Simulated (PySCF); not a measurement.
## ICl: single-point calculation

ICl (iodine monochloride), computed with RPA (PBE)/def2-TZVP, RKS, core potentials def2-svp (PySCF 2.14.0).

The geometry comes from this level: GFN2-xTB.

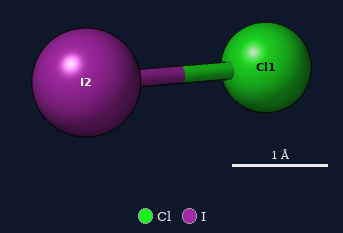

The structure as given in the input (ball-and-stick view, seen at a tilt; atoms are numbered from 1 in the order of the input). Bond lengths as drawn: Cl–I 2.31 Å.

Key numbers:

```csv
quantity,value
outcome,converged
total energy,−757.061785 hartree
SCF energy,−757.720196 hartree
correlation energy,−0.918940 hartree
basis functions,87
HOMO of the SCF reference,−6.57 eV
LUMO of the SCF reference,−4.27 eV
hardware,"1 thread of Arm Neoverse V1, 24 GiB of memory available, shared host"
wall time,10 s
peak memory,0.4 GiB
```

Input file (input.py):
```python
from pyscf import gto, dft
from pyscf.gw.rpa import RPA

mol = gto.M(
    atom='''
Cl     0.000000     0.000000     0.000000
I      0.000000     0.000000     4.358691
''',
    max_memory=1860,
    basis='def2-tzvp',
    spin=0,
    unit='bohr',
    ecp={'I': 'def2-svp'},
    verbose=3,
)

mf = dft.RKS(mol)
mf.xc = 'pbe'
mf.conv_tol = 1e-10
mf.grids.level = 5
mf.kernel()
if not mf.converged:
    mf = mf.newton().run(mf.mo_coeff, mf.mo_occ)

rpa = RPA(mf, frozen=9)
rpa.kernel()
e_exx = mf.to_hf().energy_tot(mf.make_rdm1())
etot = e_exx + rpa.e_corr
print('E = %.10f Eh' % etot)
```

Command:
```bash
OMP_NUM_THREADS=1 python input.py
```

Log:
```
converged SCF energy = -757.720195754629

WARN: Even tempered Gaussians are generated as DF auxbasis for  I

E(RPA) = -757.066269496459  E_corr = -0.918939815402454  E_hf = -756.147329681057
E = -757.0617853288 Eh
```

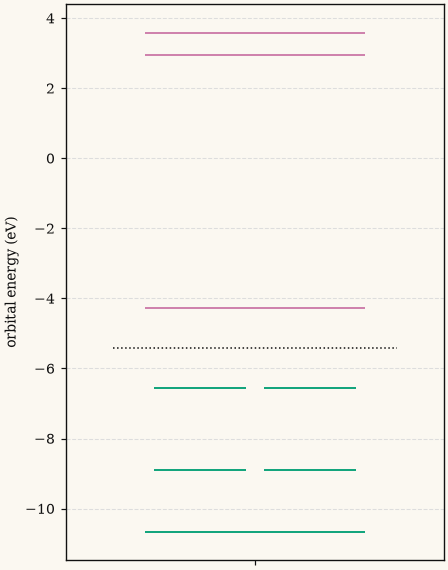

Orbital energies near the frontier (SCF reference); the dotted line parts filled from empty levels, and levels within 0.02 eV of each other stand side by side. Highest filled −6.57 eV, lowest empty −4.27 eV, 2.30 eV apart.
